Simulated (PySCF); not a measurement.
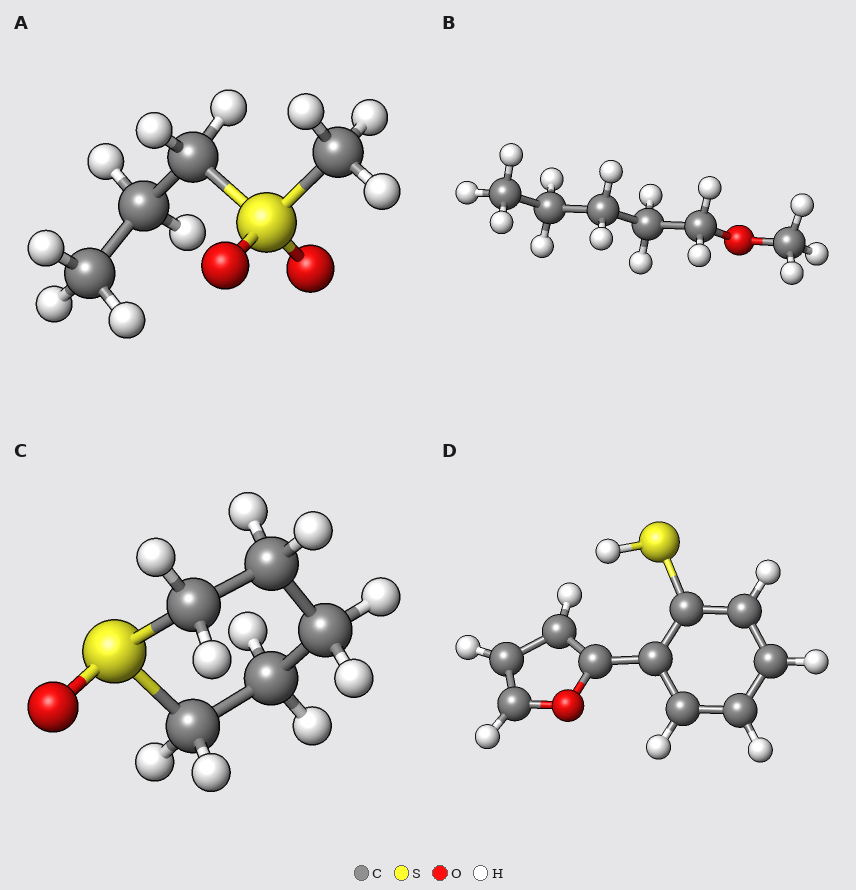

(Drawn from a calculation with PySCF.)

```xyz
20
charge 0, multiplicity 1
S    -0.8591    2.1202    1.3711
C    -1.2138    0.4980    0.7543
C    -2.5238    0.0451    0.9532
C    -2.9266   -1.2101    0.5138
C    -2.0217   -2.0262   -0.1636
C    -0.7208   -1.5873   -0.3664
C    -0.2781   -0.3369    0.1020
C     1.1220    0.0183   -0.1150
C     2.0437    0.7985    0.5451
C     3.2847    0.6284   -0.1373
C     3.0327   -0.2366   -1.1596
O     1.7396   -0.6081   -1.1495
H     0.0757    2.4407    0.4493
H    -3.2392    0.7087    1.4444
H    -3.9540   -1.5400    0.6835
H    -2.3280   -3.0080   -0.5309
H    -0.0035   -2.2241   -0.8861
H     1.8595    1.3888    1.4382
H     4.2393    1.0904    0.1038
H     3.6468   -0.6577   -1.9511
```

Which panel shows the molecule in this file?

Answer. D. The file holds C10H8OS, `Sc1ccccc1-c1ccco1`.

Timing: 4 timed runs behind this (inputs of 17 to 21 atoms) took 34 s to 2.4 min of wall time each, on one thread (processor not recorded).
